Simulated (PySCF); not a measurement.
Single-point calculation of SiBrCl3

System: SiBrCl3.
Method: RI-MP2/def2-TZVP, RHF (PySCF 2.14.0).

The geometry comes from this level: PBE0-D4/def2-TZVP.

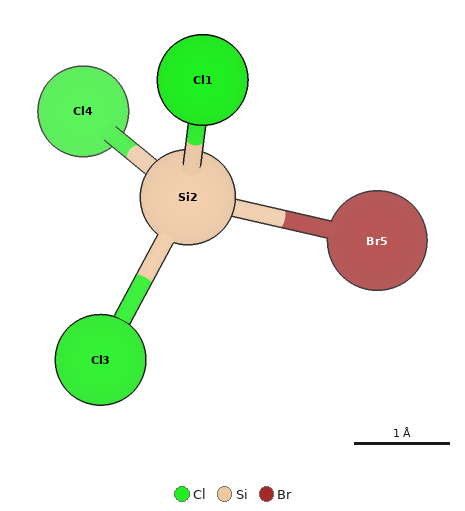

Figure 1. The structure (ball-and-stick view, seen at a tilt; atoms are numbered from 1 in the order of the input). Bond lengths as drawn: Br–Si 2.19 Å and Cl–Si 2.02 Å.

**Input (calc.py)**
```python
from pyscf import gto, mp

mol = gto.Mole()
mol.atom = [
    ('Cl', (-0.852900, -0.217700, 1.821600)),
    ('Si', (0.003400, -0.042600, -0.003200)),
    ('Cl', (1.690500, -1.158200, -0.059200)),
    ('Cl', (-1.285700, -0.709700, -1.412800)),
    ('Br', (0.494400, 2.054400, -0.387900)),
]
mol.verbose = 4
mol.basis = 'def2-tzvp'
mol.max_memory = 39680
mol.charge = 0
mol.build()

hf = mol.RHF()
hf.conv_tol = 1e-09
hf.kernel()

pt = mp.MP2(hf, frozen=29).density_fit().run()
e_final = pt.e_tot
print(f'total energy: {e_final:.8f} hartree')
```

Run on 8 threads of Arm Neoverse N1, 90 GiB of memory available, host not shared.

Launch command:
```bash
OMP_NUM_THREADS=8 python calc.py
```

**What the program printed**
```
[file] SyntaxWarning: invalid escape sequence '\W'
  S = {(paw_set(r)[0], bool(re.search(r"spin_orbit\W+true|paw_fr", str((r.get("files") or {}).get("input") or "")) or re.search("(?i)spin.orbit\W+(value\W+)?(true|yes)|value\W+spin-orbit", json.dumps(r.get("inputs"), default=str)))) for r in records}

PySCF version 2.14.0

[INPUT] num. atoms = 5
[INPUT] num. electrons = 100
[INPUT] charge = 0
[INPUT] spin (= nelec alpha-beta = 2S) = 0
[INPUT] symmetry False subgroup None
[INPUT] Mole.unit = angstrom
[INPUT] Symbol           X                Y                Z      unit          X                Y                Z       unit  Magmom
[INPUT]  1 Cl    -0.852900000000  -0.217700000000   1.821600000000 AA   -1.611747411642  -0.411393377318   3.442325108508 Bohr   0.0
[INPUT]  2 Si     0.003400000000  -0.042600000000  -0.003200000000 AA    0.006425068824  -0.080502332906  -0.006047123599 Bohr   0.0
[INPUT]  3 Cl     1.690500000000  -1.158200000000  -0.059200000000 AA    3.194582013577  -2.188680797471  -0.111871786574 Bohr   0.0
[INPUT]  4 Cl    -1.285700000000  -0.709700000000  -1.412800000000 AA   -2.429620878353  -1.341138630604  -2.669805068786 Bohr   0.0
[INPUT]  5 Br     0.494400000000   2.054400000000  -0.387900000000 AA    0.934280595985   3.882253350306  -0.733024763719 Bohr   0.0

nuclear repulsion = 718.568526671334
number of shells = 68
number of NR pGTOs = 355
number of NR cGTOs = 196
basis = def2-tzvp
ecp = {}

******** <class 'pyscf.scf.hf.RHF'> ********
method = RHF
initial guess = minao
damping factor = 0
level_shift factor = 0
DIIS = <class 'pyscf.scf.diis.CDIIS'>
diis_start_cycle = 1
diis_space = 8
diis_damp = 0
SCF conv_tol = 1e-09
SCF conv_tol_grad = None
SCF max_cycles = 50
direct_scf = True
direct_scf_tol = 1e-13
Set gradient conv threshold to 3.16228e-05
Initial guess from minao.
init E= -4239.77995459827
  HOMO = -0.394436153493473  LUMO = 0.0230324879677326  gap/eV = 11.35990
cycle= 1 E= -4240.01645262628  delta_E= -0.236  |g|= 0.557  |ddm|= 2.15
  HOMO = -0.470391711550745  LUMO = 0.0359067180814563  gap/eV = 13.77708
cycle= 2 E= -4240.06889719232  delta_E= -0.0524  |g|= 0.396  |ddm|= 0.752
  HOMO = -0.444299043425907  LUMO = 0.103901862420884  gap/eV = 14.91731
cycle= 3 E= -4240.10808235854  delta_E= -0.0392  |g|= 0.0396  |ddm|= 0.302
  HOMO = -0.443074850195259  LUMO = 0.109976692842363  gap/eV = 15.04930
cycle= 4 E= -4240.10878277307  delta_E= -0.0007  |g|= 0.0138  |ddm|= 0.0624
  HOMO = -0.444093964446731  LUMO = 0.110622366609661  gap/eV = 15.09460
cycle= 5 E= -4240.10885009623  delta_E= -6.73e-05  |g|= 0.00428  |ddm|= 0.0163
  HOMO = -0.444047742148259  LUMO = 0.110594192816649  gap/eV = 15.09258
cycle= 6 E= -4240.10885954873  delta_E= -9.45e-06  |g|= 0.000982  |ddm|= 0.0056
  HOMO = -0.444133547193441  LUMO = 0.110595351014773  gap/eV = 15.09494
cycle= 7 E= -4240.10886024998  delta_E= -7.01e-07  |g|= 0.000232  |ddm|= 0.00156
  HOMO = -0.444122075412554  LUMO = 0.110613761637129  gap/eV = 15.09513
cycle= 8 E= -4240.10886028789  delta_E= -3.79e-08  |g|= 4.34e-05  |ddm|= 0.00042
  HOMO = -0.444124973913344  LUMO = 0.110610981772492  gap/eV = 15.09513
cycle= 9 E= -4240.10886028894  delta_E= -1.05e-09  |g|= 9.23e-06  |ddm|= 8.23e-05
  HOMO = -0.444124740555826  LUMO = 0.110610768484229  gap/eV = 15.09512
cycle= 10 E= -4240.10886028896  delta_E= -2.73e-11  |g|= 2.38e-06  |ddm|= 1.34e-05
  HOMO = -0.444124967255331  LUMO = 0.110610737351699  gap/eV = 15.09513
```

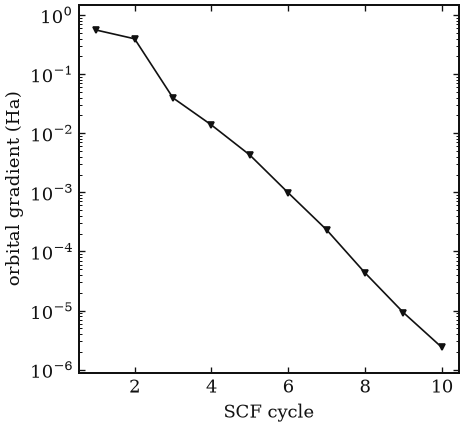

Figure 2. Convergence of the self-consistent field: orbital gradient against the SCF cycle. The residual falls at every step.

```
Extra cycle  E= -4240.10886028897  delta_E= -2.73e-12  |g|= 9.55e-07  |ddm|= 2.91e-06
converged SCF energy = -4240.10886028897

******** <class 'pyscf.mp.dfmp2.DFRMP2'> ********
nocc = 21, nmo = 167
frozen orbitals 29
mem_avail = 38015.14  mem_blk = 0.31  auxlen = 778

E(DFRMP2) = -4241.04766021917  E_corr = -0.938799930207931
E(SCS-DFRMP2) = -4241.01028299048  E_corr = -0.901422701516422
E_corr(same-spin) = -0.259773709307417
E_corr(oppo-spin) = -0.679026220900514
total energy: -4241.04766022 hartree
```

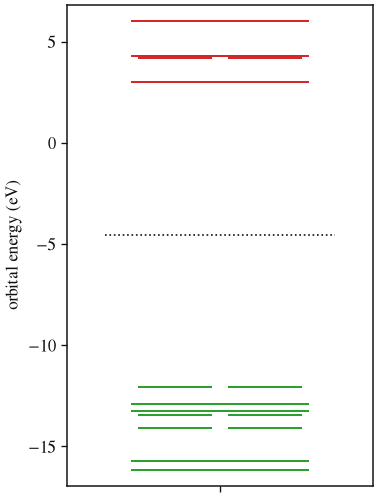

Figure 3. Orbital energies near the frontier (SCF reference); the dotted line parts filled from empty levels, and levels within 0.02 eV of each other stand side by side. Highest filled −12.09 eV, lowest empty 3.01 eV, 15.10 eV apart.

**Results in brief**

| quantity | value |
| --- | --- |
| outcome | converged |
| total energy | −4241.047660 hartree |
| SCF energy | −4240.108860 hartree |
| correlation energy | −0.938800 hartree |
| basis functions | 196 |
| HOMO of the SCF reference | −12.09 eV |
| LUMO of the SCF reference | 3.01 eV |
| wall time | 4.8 s (CPU time 44 s) |
| peak memory | 1.8 GiB |
